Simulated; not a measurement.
# Phonon branches of MoSeS

A single layer of MoSeS with a hexagonal cell, 3.2 Å from its lowest to its highest nuclei; a = 3.203 Å in the plane. The phonons were computed with PBEsol from force constants that density-functional perturbation theory gave on 6 × 6 × 1 wavevectors (a plane-wave cutoff of 420 eV and 12 × 12 × 1 k-points). The density of states beside it is slightly smoothed.

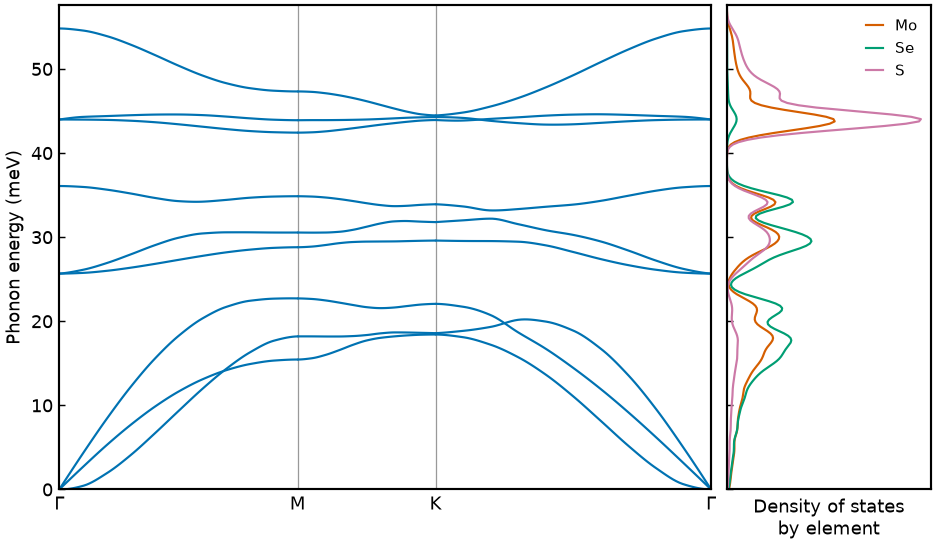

Nine branches are drawn, three for each of the three atoms of the primitive cell. On the lines shown the spectrum ends at 54.8 meV, at Γ. Between 36.1 and 42.4 meV there are no modes; this gap parts the lower 6 branches from the upper 3. The density of states peaks near 44.0 meV; half of all modes lie below 30.6 meV.

| point | frequencies (meV) |
| --- | --- |
| Γ | 0.0 (3×), 25.7 (2×), 36.1, 44.0 (2×), 54.8 |
| M | 15.4, 18.2, 22.7, 28.8, 30.5, 34.9, 42.4, 43.9, 47.3 |
| K | 18.4, 18.6, 22.1, 29.6, 31.8, 33.9, 43.9, 44.3, 44.5 |

Cost of the run (DFPT phonons, PBEsol, MoSeS, 3 atoms, k-mesh 12×12×1, cutoff 420 eV, q-mesh 6×6×1): 7.1 min of wall time on 8 threads of Arm Neoverse V1, shared host.
